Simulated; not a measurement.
# Zr2AlN: from a guess to a relaxed structure, part 2 of 4

The task: take a trial cell of Zr2AlN to zero force and stress.

DFT PBE, scalar-relativistic, plane waves, PAW. The steps go on from the part before.

## 3. Coarse relaxation

input.yaml

```yaml
crystal:
  lattice:
    - [2.67417353, -3.16525089, 0.0]
    - [2.67417353, 3.16525089, 0.0]
    - [0.0, 0.0, 4.0183677]
  atoms:
    - { symbol: Zr, position: [0.71111221, 0.28888779, 0.0] }
    - { symbol: Zr, position: [0.28888779, 0.71111221, 0.0] }
    - { symbol: Al, position: [0.0, 0.0, 0.0] }
    - { symbol: "N", position: [0.5, 0.5, 0.0] }
basis:
  ecutwfc: 420
kpoints:
  mp_grid: { grid: [4, 4, 4] }
hamiltonian:
  xc: pbe
scf:
  occupations: { method: gaussian, width: 0.1 }
  lower_state_search: "off"
output:
  forces: true
  stress: true
  eigenvalues: true
relax:
  adjacent_minimum: "off"
  f_tol: 0.04
  max_steps: 70
  cell: { stress_tol: 0.4 }
```

Launch:

```console
$ dft run input.yaml --threads 1 --pin off --max-ram 2560MiB --backend cpu --events-out ev --progress --plain --runs-dir out
```

Standard output:

```text
Warning: RAYON_NUM_THREADS=1 ignored (pool sized by the plan → 1); use --threads N
Engine: dft, aarch64-unknown-linux-gnu
Pseudopotentials: kind: paw
Pseudopotential: Zr, paw, valence charge 12, recommended cutoff 420 eV (normal), Zr.paw
Pseudopotential: Al, paw, valence charge 3, recommended cutoff 420 eV (normal), Al.paw
Pseudopotential: N, paw, valence charge 5, recommended cutoff 420 eV (normal), N.paw
Functional definition: PBE
  parameter kappa = 0.804
  parameter beta = 0.06672455060314922
  exchange = pbe_x(kappa = kappa, mu = beta*pi^2/3)
  correlation = pbe_c(beta = beta)
Crystal: 4 atoms, lattice volume = 68.026 Å³
Basis set: ecut = 420 eV, 1327 PW (Γ), exchange–correlation on 60×60×54 points (8 copies of the dense FFT grid, shifted against one another)
Bands: 20, of which v1, the nominal top of the filled ones, is band 16 counted from 1 (15 counted from 0)
Symmetry: 8 space group operations
Space group: Cmmm (ITA 65), of the structure as read, at distance tolerance 4.1e-5 Å
k-points: 21 of 64
Non-local potential: Zr, projectors of the file, l = 0: 3, l = 1: 2, l = 2: 2, l = 3: 2
Non-local potential: Al, projectors of the file, l = 0: 2, l = 1: 2, l = 2: 1
Non-local potential: N, projectors of the file, l = 0: 2, l = 1: 2, l = 2: 1
PAW form: soft (Blöchl's): semilocal exchange-correlation on the pseudo side does not see the compensation charge
PAW one-centre angular grid: Zr, 590 points (default); XC on 64 Gauss nodes
PAW one-centre angular grid: Al, 110 points (default); XC on 64 Gauss nodes
PAW one-centre angular grid: N, 110 points (default); XC on 64 Gauss nodes
Initial density: superposition of atomic densities (neutral atoms: chi_scale 0, normalization atom), corrected by the library's trained network
Initial wavefunctions: pseudopotential atomic-orbital guess
Functional: x = pbe(κ = 0.804, μ = 0.2195149727645171), c = pbe(β = 0.06672455060314922)
SCF iter   1: F=—  HF=-9254.268575 eV  |F-HF|=—  |Δ(HF+E_count)|=         —  Δρ=6.09e-2  dr2=1.46e0  ethr=1.77e-3  ⟨swp⟩=5.7  Hψ=2120  notcnv=0
preconditioner: auto → Kerker (q_TF=auto, 2.406 Å⁻¹)  [metal: Δε(μ)=0.010 eV  Ē_g=7.196 eV  σ=0.100 eV  W_gap=0.06  n_scr=18 (ndim 8)  ℏωp=18.0 eV  f_vac=0.008  D(μ)=2.73/eV (n_scr^D=22)]
SCF iter   2: F=—  HF=-9253.868350 eV  |F-HF|=—  |Δ(HF+E_count)|=   4.00e-1  Δρ=2.31e-2  dr2=2.32e-1  ethr=1.77e-3  ⟨swp⟩=2.1  Hψ=963  notcnv=0  defer=3
SCF iter   3: F=—  HF=-9253.834164 eV  |F-HF|=—  |Δ(HF+E_count)|=   3.42e-2  Δρ=6.86e-3  dr2=3.01e-2  ethr=7.26e-4  ⟨swp⟩=2.0  Hψ=641  notcnv=0  defer=3
SCF iter   4: F=—  HF=-9253.836694 eV  |F-HF|=—  |Δ(HF+E_count)|=   2.53e-3  Δρ=1.63e-3  dr2=2.71e-3  ethr=9.42e-5  ⟨swp⟩=2.8  Hψ=645  notcnv=0  defer=3
SCF iter   5: F=—  HF=-9253.837311 eV  |F-HF|=—  |Δ(HF+E_count)|=   6.17e-4  Δρ=4.02e-4  dr2=1.63e-4  ethr=8.47e-6  ⟨swp⟩=2.0  Hψ=531  notcnv=0  defer=3
SCF iter   6: F=—  HF=-9253.837333 eV  |F-HF|=—  |Δ(HF+E_count)|=   2.22e-5  Δρ=1.10e-4  dr2=9.94e-6  ethr=5.10e-7  ⟨swp⟩=2.0  Hψ=501  notcnv=0  defer=3
SCF iter   7: F=—  HF=-9253.837252 eV  |F-HF|=—  |Δ(HF+E_count)|=   8.12e-5  Δρ=2.35e-5  dr2=4.13e-7  ethr=3.11e-8  ⟨swp⟩=2.0  Hψ=586  notcnv=0  defer=2
SCF iter   8: F=-9253.837252 eV  HF=-9253.837252 eV  |F-HF|=6.34e-9  |Δ(HF+E_count)|=   4.48e-8  Δρ=5.76e-6  dr2=4.47e-8  ethr=3.13e-10  ⟨swp⟩=7.1  Hψ=2073  notcnv=0
SCF 1 converged in 8 iterations: F = -9253.837252 eV  dr2 = 4.47e-8
relax step   1: F+E_penalty+E_count = -9253.83725231 eV  Δ(F+E_penalty+E_count) = +0.000e0 eV  max|allowed force component| = 3.317e1 eV/Å  Δτ_max = 0.0000 Å  P = +170.249 GPa  Ω = 68.026 Å³  (8 SCF iters, dr2 threshold 1.00e-7 eV, accepted)
Crystal: 4 atoms, lattice volume = 71.562 Å³
Basis set: ecut = 420 eV, 1383 PW (Γ), exchange–correlation on 60×60×54 points (8 copies of the dense FFT grid, shifted against one another)
Initial density: handed on by an earlier stage of this run
Initial wavefunctions: those handed on with the density
SCF iter   1: F=—  HF=-9264.932242 eV  |F-HF|=—  |Δ(HF+E_count)|=         —  Δρ=4.95e-2  dr2=1.42e0  ethr=3.10e-3  ⟨swp⟩=6.9  Hψ=2213  notcnv=0
preconditioner: auto → Kerker (q_TF=auto, 2.386 Å⁻¹)  [metal: Δε(μ)=0.015 eV  Ē_g=6.176 eV  σ=0.100 eV  W_gap=0.09  n_scr=18 (ndim 8)  ℏωp=17.6 eV  f_vac=0.000  D(μ)=4.36/eV (n_scr^D=36)]
SCF iter   2: F=—  HF=-9264.569328 eV  |F-HF|=—  |Δ(HF+E_count)|=   3.63e-1  Δρ=1.05e-2  dr2=7.33e-2  ethr=3.10e-3  ⟨swp⟩=2.2  Hψ=823  notcnv=0  defer=1
SCF iter   3: F=—  HF=-9264.553508 eV  |F-HF|=—  |Δ(HF+E_count)|=   1.58e-2  Δρ=4.29e-3  dr2=1.48e-2  ethr=2.29e-4  ⟨swp⟩=2.3  Hψ=718  notcnv=0  defer=1
SCF iter   4: F=—  HF=-9264.550217 eV  |F-HF|=—  |Δ(HF+E_count)|=   3.29e-3  Δρ=7.84e-4  dr2=6.40e-4  ethr=4.62e-5  ⟨swp⟩=2.9  Hψ=727  notcnv=0  defer=1
SCF iter   5: F=—  HF=-9264.550169 eV  |F-HF|=—  |Δ(HF+E_count)|=   4.85e-5  Δρ=2.29e-4  dr2=5.22e-5  ethr=2.00e-6  ⟨swp⟩=2.0  Hψ=482  notcnv=0  defer=1
SCF iter   6: F=—  HF=-9264.550084 eV  |F-HF|=—  |Δ(HF+E_count)|=   8.44e-5  Δρ=6.87e-5  dr2=5.09e-6  ethr=1.63e-7  ⟨swp⟩=2.3  Hψ=562  notcnv=0  defer=1
SCF iter   7: F=-9264.550086 eV  HF=-9264.550085 eV  |F-HF|=1.26e-7  |Δ(HF+E_count)|=   1.30e-6  Δρ=1.89e-5  dr2=2.54e-7  ethr=1.25e-9  ⟨swp⟩=5.1  Hψ=2122  notcnv=0
SCF 2 converged in 7 iterations: F = -9264.550086 eV  dr2 = 2.54e-7
relax step   2: F+E_penalty+E_count = -9264.55008561 eV  Δ(F+E_penalty+E_count) = -1.071e1 eV  max|allowed force component| = 9.225e0 eV/Å  Δτ_max = 0.0600 Å  P = +112.626 GPa  Ω = 71.562 Å³  energy of the carried Pulay correction = -5.795e-3 eV  (7 SCF iters, dr2 threshold 4.00e-7 eV, accepted)
Crystal: 4 atoms, lattice volume = 75.281 Å³
Basis set: ecut = 420 eV, 1471 PW (Γ), exchange–correlation on 60×60×54 points (8 copies of the dense FFT grid, shifted against one another)
iter 1 solved again at ethr=1.70e-3 eV; its pass at ethr=3.10e-3 eV (dr2=5.43e-1 eV) is discarded
SCF iter   1: F=—  HF=-9270.620280 eV  |F-HF|=—  |Δ(HF+E_count)|=         —  Δρ=2.54e-2  dr2=5.47e-1  ethr=1.70e-3  ⟨swp⟩=1.0  Hψ=2696  notcnv=0
preconditioner: auto → Kerker (q_TF=auto, 2.366 Å⁻¹)  [metal: Δε(μ)=0.004 eV  Ē_g=6.046 eV  σ=0.100 eV  W_gap=0.02  n_scr=18 (ndim 8)  ℏωp=17.1 eV  f_vac=0.000  D(μ)=5.77/eV (n_scr^D=70)]
SCF iter   2: F=—  HF=-9270.489976 eV  |F-HF|=—  |Δ(HF+E_count)|=   1.30e-1  Δρ=7.76e-3  dr2=7.13e-2  ethr=1.70e-3  ⟨swp⟩=2.0  Hψ=642  notcnv=0
SCF iter   3: F=—  HF=-9270.472526 eV  |F-HF|=—  |Δ(HF+E_count)|=   1.74e-2  Δρ=3.67e-3  dr2=1.51e-2  ethr=2.23e-4  ⟨swp⟩=1.1  Hψ=591  notcnv=0
SCF iter   4: F=—  HF=-9270.468499 eV  |F-HF|=—  |Δ(HF+E_count)|=   4.03e-3  Δρ=7.77e-4  dr2=6.32e-4  ethr=4.72e-5  ⟨swp⟩=2.7  Hψ=687  notcnv=0
SCF iter   5: F=—  HF=-9270.468444 eV  |F-HF|=—  |Δ(HF+E_count)|=   5.53e-5  Δρ=2.30e-4  dr2=7.04e-5  ethr=1.98e-6  ⟨swp⟩=2.0  Hψ=580  notcnv=0
SCF iter   6: F=—  HF=-9270.468359 eV  |F-HF|=—  |Δ(HF+E_count)|=   8.52e-5  Δρ=8.37e-5  dr2=7.83e-6  ethr=2.20e-7  ⟨swp⟩=2.3  Hψ=609  notcnv=0
SCF iter   7: F=—  HF=-9270.468362 eV  |F-HF|=—  |Δ(HF+E_count)|=   2.93e-6  Δρ=2.69e-5  dr2=9.38e-7  ethr=2.45e-8  ⟨swp⟩=2.1  Hψ=559  notcnv=0
SCF iter   8: F=-9270.468362 eV  HF=-9270.468362 eV  |F-HF|=4.26e-9  |Δ(HF+E_count)|=   4.21e-7  Δρ=7.91e-6  dr2=7.71e-8  ethr=1.25e-9  ⟨swp⟩=5.2  Hψ=1734  notcnv=0
SCF 3 converged in 8 iterations: F = -9270.468362 eV  dr2 = 7.71e-8
relax step   3: F+E_penalty+E_count = -9270.46836211 eV  Δ(F+E_penalty+E_count) = -5.918e0 eV  max|allowed force component| = 4.721e0 eV/Å  Δτ_max = 0.0009 Å  P = +82.951 GPa  Ω = 75.281 Å³  energy of the carried Pulay correction = -1.158e-2 eV  (8 SCF iters, dr2 threshold 4.00e-7 eV, accepted)
[... from here on, the SCF cycles and remarks between the steps are left out ...]
relax step   4: F+E_penalty+E_count = -9274.94077610 eV  Δ(F+E_penalty+E_count) = -4.472e0 eV  max|allowed force component| = 1.271e0 eV/Å  Δτ_max = 0.0032 Å  P = +63.041 GPa  Ω = 78.858 Å³  energy of the carried Pulay correction = -1.687e-2 eV  (8 SCF iters, dr2 threshold 4.00e-7 eV, accepted)
relax step   5: F+E_penalty+E_count = -9278.37633205 eV  Δ(F+E_penalty+E_count) = -3.436e0 eV  max|allowed force component| = 3.109e-1 eV/Å  Δτ_max = 0.0060 Å  P = +46.313 GPa  Ω = 82.273 Å³  energy of the carried Pulay correction = -2.169e-2 eV  (8 SCF iters, dr2 threshold 4.00e-7 eV, accepted)
relax step   6: F+E_penalty+E_count = -9281.01859151 eV  Δ(F+E_penalty+E_count) = -2.642e0 eV  max|allowed force component| = 5.331e-1 eV/Å  Δτ_max = 0.0133 Å  P = +33.923 GPa  Ω = 85.406 Å³  energy of the carried Pulay correction = -2.593e-2 eV  (7 SCF iters, dr2 threshold 4.00e-7 eV, accepted)
relax step   7: F+E_penalty+E_count = -9283.02417606 eV  Δ(F+E_penalty+E_count) = -2.006e0 eV  max|allowed force component| = 6.223e-1 eV/Å  Δτ_max = 0.0155 Å  P = +22.618 GPa  Ω = 88.051 Å³  energy of the carried Pulay correction = -2.937e-2 eV  (7 SCF iters, dr2 threshold 4.00e-7 eV, accepted)
relax step   8: F+E_penalty+E_count = -9284.45594375 eV  Δ(F+E_penalty+E_count) = -1.432e0 eV  max|allowed force component| = 5.690e-1 eV/Å  Δτ_max = 0.0184 Å  P = +13.798 GPa  Ω = 90.008 Å³  energy of the carried Pulay correction = -3.185e-2 eV  (7 SCF iters, dr2 threshold 4.00e-7 eV, accepted)
relax step   9: F+E_penalty+E_count = -9285.48623105 eV  Δ(F+E_penalty+E_count) = -1.030e0 eV  max|allowed force component| = 4.519e-1 eV/Å  Δτ_max = 0.0210 Å  P = +6.905 GPa  Ω = 90.418 Å³  energy of the carried Pulay correction = -3.236e-2 eV  (7 SCF iters, dr2 threshold 4.00e-7 eV, accepted)
relax step  10: F+E_penalty+E_count = -9286.29453109 eV  Δ(F+E_penalty+E_count) = -8.083e-1 eV  max|allowed force component| = 1.955e-1 eV/Å  Δτ_max = 0.0232 Å  P = +2.155 GPa  Ω = 87.659 Å³  energy of the carried Pulay correction = -2.887e-2 eV  (7 SCF iters, dr2 threshold 4.00e-7 eV, accepted)
relax step  11: F+E_penalty+E_count = -9286.72387431 eV  Δ(F+E_penalty+E_count) = -4.293e-1 eV  max|allowed force component| = 8.565e-2 eV/Å  Δτ_max = 0.0143 Å  P = +0.091 GPa  Ω = 83.696 Å³  energy of the carried Pulay correction = -2.364e-2 eV  (7 SCF iters, dr2 threshold 4.00e-7 eV, accepted)
relax step  12: F+E_penalty+E_count = -9286.93815211 eV  Δ(F+E_penalty+E_count) = -2.143e-1 eV  max|allowed force component| = 5.497e-2 eV/Å  Δτ_max = 0.0053 Å  P = +0.185 GPa  Ω = 78.902 Å³  energy of the carried Pulay correction = -1.694e-2 eV  (7 SCF iters, dr2 threshold 4.00e-7 eV, accepted)
relax step  13: F+E_penalty+E_count = -9286.95960311 eV  Δ(F+E_penalty+E_count) = -2.145e-2 eV  max|allowed force component| = 5.001e-2 eV/Å  Δτ_max = 0.0046 Å  P = +0.663 GPa  Ω = 76.434 Å³  energy of the carried Pulay correction = -1.332e-2 eV  (6 SCF iters, dr2 threshold 4.00e-7 eV, accepted)
relax step  14: F+E_penalty+E_count = -9286.96204098 eV  Δ(F+E_penalty+E_count) = -2.438e-3 eV  max|allowed force component| = 5.474e-2 eV/Å  Δτ_max = 0.0010 Å  P = -0.100 GPa  Ω = 77.416 Å³  energy of the carried Pulay correction = -1.477e-2 eV  (6 SCF iters, dr2 threshold 4.00e-7 eV, accepted)
relax step  15: F+E_penalty+E_count = -9286.96221929 eV  Δ(F+E_penalty+E_count) = -1.783e-4 eV  max|allowed force component| = 8.662e-3 eV/Å  Δτ_max = 0.0010 Å  P = +0.005 GPa  Ω = 77.361 Å³  energy of the carried Pulay correction = -1.469e-2 eV  (5 SCF iters, dr2 threshold 1.87e-7 eV, accepted)
relax step  16: F+E_penalty+E_count = -9287.87517728 eV  Δ(F+E_penalty+E_count) = -9.130e-1 eV  max|allowed force component| = 6.725e-1 eV/Å  Δτ_max = 0.0000 Å  P = +7.061 GPa  Ω = 77.361 Å³  stress off target by 1.89e1 GPa  SCF on the basis re-selected at this cell (its energy is not comparable with the rows above)  (8 SCF iters)
relax step  17: F+E_penalty+E_count = -9288.14461263 eV  Δ(F+E_penalty+E_count) = -2.694e-1 eV  max|allowed force component| = 4.501e-1 eV/Å  Δτ_max = 0.0314 Å  P = +3.076 GPa  Ω = 79.974 Å³  energy of the carried Pulay correction = -3.328e-3 eV  (7 SCF iters, dr2 threshold 4.00e-7 eV, accepted)
relax step  18: F+E_penalty+E_count = -9288.27097114 eV  Δ(F+E_penalty+E_count) = -1.264e-1 eV  max|allowed force component| = 3.500e-2 eV/Å  Δτ_max = 0.0359 Å  P = +0.868 GPa  Ω = 81.810 Å³  energy of the carried Pulay correction = -6.341e-3 eV  (7 SCF iters, dr2 threshold 4.00e-7 eV, accepted)
relax step  19: F+E_penalty+E_count = -9288.29839815 eV  Δ(F+E_penalty+E_count) = -2.743e-2 eV  max|allowed force component| = 3.425e-1 eV/Å  Δτ_max = 0.0257 Å  P = +0.211 GPa  Ω = 82.759 Å³  energy of the carried Pulay correction = -8.198e-3 eV  (7 SCF iters, dr2 threshold 4.00e-7 eV, accepted)
relax step  20: F+E_penalty+E_count = -9288.30275380 eV  Δ(F+E_penalty+E_count) = -4.356e-3 eV  max|allowed force component| = 1.514e-1 eV/Å  Δτ_max = 0.0037 Å  P = -0.202 GPa  Ω = 82.589 Å³  energy of the carried Pulay correction = -7.984e-3 eV  (5 SCF iters, dr2 threshold 4.00e-7 eV, accepted)
relax step  21: F+E_penalty+E_count = -9288.30732614 eV  Δ(F+E_penalty+E_count) = -4.572e-3 eV  max|allowed force component| = 2.537e-2 eV/Å  Δτ_max = 0.0048 Å  P = -0.108 GPa  Ω = 81.890 Å³  energy of the carried Pulay correction = -7.011e-3 eV  (6 SCF iters, dr2 threshold 4.00e-7 eV, accepted)
relax step  22: F+E_penalty+E_count = -9288.32410400 eV  Δ(F+E_penalty+E_count) = -1.678e-2 eV  max|allowed force component| = 3.063e-2 eV/Å  Δτ_max = 0.0000 Å  P = +0.040 GPa  Ω = 81.890 Å³  stress off target by 5.71e-1 GPa  SCF on the basis re-selected at this cell (its energy is not comparable with the rows above)  (5 SCF iters)
relax step  23: F+E_penalty+E_count = -9288.32547923 eV  Δ(F+E_penalty+E_count) = -1.375e-3 eV  max|allowed force component| = 4.587e-4 eV/Å  Δτ_max = 0.0012 Å  P = -0.009 GPa  Ω = 81.596 Å³  energy of the carried Pulay correction = +1.718e-4 eV  (6 SCF iters, dr2 threshold 4.00e-7 eV, accepted)
iter 1 solved again at ethr=5.26e-8 eV; its pass at ethr=3.10e-3 eV (dr2=1.68e-5 eV) is discarded
SCF iter   1: F=—  HF=-9288.325382 eV  |F-HF|=—  |Δ(HF+E_count)|=         —  Δρ=2.10e-5  dr2=6.26e-8  ethr=5.26e-8  ⟨swp⟩=3.0  Hψ=3115  notcnv=0
preconditioner: auto → Kerker (q_TF=auto, 2.334 Å⁻¹)  [metal: Δε(μ)=0.020 eV  Ē_g=5.271 eV  σ=0.100 eV  W_gap=0.11  n_scr=12 (ndim 8)  ℏωp=16.4 eV  f_vac=0.000  D(μ)=2.53/eV (n_scr^D=16)]
SCF iter   2: F=—  HF=-9288.325374 eV  |F-HF|=—  |Δ(HF+E_count)|=   7.49e-6  Δρ=1.13e-5  dr2=1.83e-8  ethr=1.96e-10  ⟨swp⟩=2.0  Hψ=757  notcnv=0
SCF iter   3: F=—  HF=-9288.325374 eV  |F-HF|=—  |Δ(HF+E_count)|=   6.96e-8  Δρ=1.94e-6  dr2=2.78e-9  ethr=5.70e-11  ⟨swp⟩=2.0  Hψ=555  notcnv=0
SCF iter   4: F=-9288.325374 eV  HF=-9288.325374 eV  |F-HF|=7.75e-10  |Δ(HF+E_count)|=  5.82e-10  Δρ=9.28e-7  dr2=1.37e-9  ethr=8.00e-12  ⟨swp⟩=4.3  Hψ=1394  notcnv=0
SCF 24 converged in 4 iterations: F = -9288.325374 eV  dr2 = 1.37e-9
relax step  24: F+E_penalty+E_count = -9288.32537426 eV  Δ(F+E_penalty+E_count) = +1.050e-4 eV  max|allowed force component| = 3.737e-4 eV/Å  Δτ_max = 0.0000 Å  P = -0.008 GPa  Ω = 81.596 Å³  stress off target by 1.37e-1 GPa  SCF on the basis re-selected at this cell (its energy is not comparable with the rows above)  (4 SCF iters)
basis re-selected at this cell: Δ(F+E_penalty+E_count) = +1.050e-4 eV, ΔP = +0.001 GPa vs the last step (what re-selecting the basis moved, of the pressure what is left beyond the Pulay correction that the steps carried, after the strain that the cell walked since its last selection, with what the two solves' SCF thresholds leave and, on support functions, any second-order correction that the steps lacked; it is no measure of the basis error at this ecutwfc). This SCF's stress stands 1.37e-1 GPa from its target on what of the cell is left free (relax.cell.stress_tol is 4.00e-1 GPa) and its largest allowed force component is 3.74e-4 eV/Å (relax.f_tol is 4.00e-2 eV/Å): within both
SCF converged after 4 iterations
Free energy (F): -9288.325374 eV
Harris-Foulkes:  -9288.325374 eV  (|F-HF|=7.75e-10)
Internal energy: -9288.312739 eV  (E = F + TS)
E sigma→0 (E₀):  -9288.319056 eV
Entropy (-TS):   -0.012636 eV (-3.159 meV/atom)
Fermi energy:    9.583800 eV
--- Per-component energies (eV) ---
  E_band       = -266.878928
  E_kinetic    = 817.585946
  E_local      = -2081.033540  (includes V_loc(G=0)·N_el)
  E_nonlocal   = 218.341067
  E_hartree    = 723.049390
  E_xc         = -420.947183
  E_vxc        = -484.315550  (∫ρ·V_xc dr)
  E_paw        = -6502.554729  (= ΣΔE_a)
  E_vpaw       = -183.555713  (= ΣTr[D̂ρ^β])
  E_aug_tail   = 0.000141  (compensation charges beyond the density's cutoff)
  E_ewald      = -2042.753830
  E_smearing   = -0.012636  (= −TS)
  E_closure    = 0.000000  (closes the sum)
  Σ components = -9288.325374   (vs F -9288.325374, Δ=0.00e0)
--- Forces (eV/Å), atoms counted from 1 ---
  atom   1  Zr     0.00000000    -0.00037368     0.00000000
  atom   2  Zr     0.00000000     0.00037368     0.00000000
  atom   3  Al     0.00000000     0.00000000     0.00000000
  atom   4  N     -0.00000000     0.00000000     0.00000000
  max |Σ_I F_I| component: 5.42e-20 eV/Å
--- Stress (GPa, compression-positive) ---
       -0.137022       0.000000       0.000000
        0.000000       0.059844       0.000000
        0.000000       0.000000       0.053511
  P = ⅓ Tr σ = -0.0079 GPa (-0.079 kbar)
--- Band table (eV; the first three rows and the last of 21) ---
  k-point 0: bands = ["-38.9231", "-38.7117", "-17.5889", "-17.2973", "-16.9891", "-16.6581", "-16.4845", "-16.3920", "-3.7507", "4.1142", "4.9909", "5.9370", "7.9040", "7.9849", "8.2206", "9.5033", "9.7284", "10.3327", "11.6971", "12.9280"]
  k-point 1: bands = ["-38.8933", "-38.6836", "-17.5484", "-17.2605", "-16.9753", "-16.9570", "-16.7709", "-16.3660", "-3.5421", "4.9004", "5.3315", "6.0873", "6.8184", "8.4429", "9.1319", "9.3090", "10.1539", "10.8020", "11.1974", "12.0583"]
  k-point 2: bands = ["-38.8633", "-38.6554", "-17.5075", "-17.2773", "-17.2231", "-17.0456", "-16.9245", "-16.3399", "-3.3150", "5.4810", "5.7430", "6.2348", "6.8190", "8.0364", "8.2327", "9.5185", "9.8101", "10.9600", "11.3592", "11.5298"]
  k-point 20: bands = ["-38.8606", "-38.6582", "-17.5149", "-17.2683", "-17.0856", "-17.0674", "-17.0548", "-16.3304", "-3.2482", "5.1568", "5.7712", "6.0291", "6.8541", "7.8625", "8.8340", "9.2672", "9.6745", "11.4995", "11.8958", "12.1560"]
--- Relaxed structure (21 steps of the walk, 21 accepted, 3 SCFs on fresh bases) ---
  F+E_penalty+E_count = -9288.32537426 eV   max|allowed force component| = 3.737e-4 eV/Å   (the final SCF, on the basis selected at the relaxed cell)
  cell:  # Å, volume = 81.5958 Å³
    - [2.50109889005786, -5.188546080914606, 0.0]
    - [2.50109889005786, 5.188546080914606, 0.0]
    - [0.0, 0.0, 3.143845476489715]
  atoms:
    - { symbol: Zr, position: [0.688505863104208, 0.3114941368957918, 0.0] }
    - { symbol: Zr, position: [0.3114941368957918, 0.688505863104208, 0.0] }
    - { symbol: Al, position: [6.246441530954952e-35, 6.246441530954952e-35, 0.0] }
    - { symbol: N, position: [0.49999999999999994, 0.49999999999999994, 0.0] }
```

Run time: 47 s. Hardware: 1 thread of Arm Neoverse V2, shared host; peak memory 0.36 GiB.

Relaxation path:

| step | E - E(step 1) (eV/cell) | largest force component (eV/Å) | pressure (GPa) | volume (Å³) |
| --- | --- | --- | --- | --- |
| 1 | 0.0000 | 33.1745 | 170.25 | 68.03 |
| 2 | -10.7128 | 9.2251 | 112.63 | 71.56 |
| 3 | -16.6311 | 4.7211 | 82.95 | 75.28 |
| 4 | -21.1035 | 1.2712 | 63.04 | 78.86 |
| 5 | -24.5391 | 0.3109 | 46.31 | 82.27 |
| 6 | -27.1813 | 0.5331 | 33.92 | 85.41 |
| 7 | -29.1869 | 0.6223 | 22.62 | 88.05 |
| 8 | -30.6187 | 0.5690 | 13.80 | 90.01 |
| 9 | -31.6490 | 0.4519 | 6.90 | 90.42 |
| 10 | -32.4573 | 0.1955 | 2.15 | 87.66 |
| 11 | -32.8866 | 0.0856 | 0.09 | 83.70 |
| 12 | -33.1009 | 0.0550 | 0.18 | 78.90 |
| 13 | -33.1224 | 0.0500 | 0.66 | 76.43 |
| 14 | -33.1248 | 0.0547 | -0.10 | 77.42 |
| 15 | -33.1250 | 0.0087 | 0.00 | 77.36 |
| 16 | -34.0379 | 0.6725 | 7.06 | 77.36 |
| 17 | -34.3074 | 0.4501 | 3.08 | 79.97 |
| 18 | -34.4337 | 0.0350 | 0.87 | 81.81 |
| 19 | -34.4611 | 0.3425 | 0.21 | 82.76 |
| 20 | -34.4655 | 0.1514 | -0.20 | 82.59 |
| 21 | -34.4701 | 0.0254 | -0.11 | 81.89 |
| 22 | -34.4869 | 0.0306 | 0.04 | 81.89 |
| 23 | -34.4882 | 0.0005 | -0.01 | 81.60 |
| 24 | -34.4881 | 0.0004 | -0.01 | 81.60 |

Step 1 is the start. Steps 16, 22, 24 each repeat the geometry before them on a plane-wave basis chosen anew, so the energy can jump there without any move.

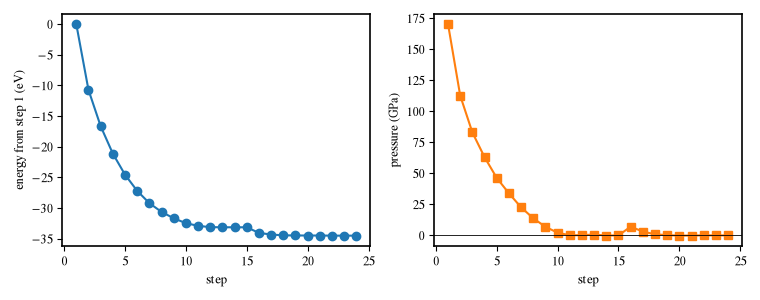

Energy and pressure along the relaxation.

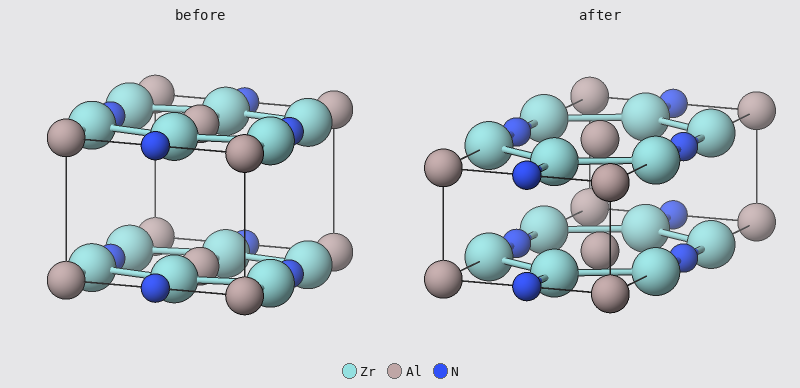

The structure before (left) and after (right) the relaxation, drawn at the same scale.

Lengths and angles in the start's conventional setting:

|  | before | after | change |
| --- | --- | --- | --- |
| a (Å) | 5.348 | 5.002 | -6.5 % |
| b (Å) | 6.331 | 10.377 | +63.9 % |
| c (Å) | 4.018 | 3.144 | -21.8 % |
| volume (Å³/atom) | 17.01 | 20.40 | +19.9 % |
| shortest distance (Å) | 1.336 | 1.956 | +46.4 % |
| space group (0.01 Å) | Cmmm | Cmmm | same |

The run keeps the 8 symmetry operations of the start, so it could not have lowered the symmetry.

(Continued in part 3 of 4.)
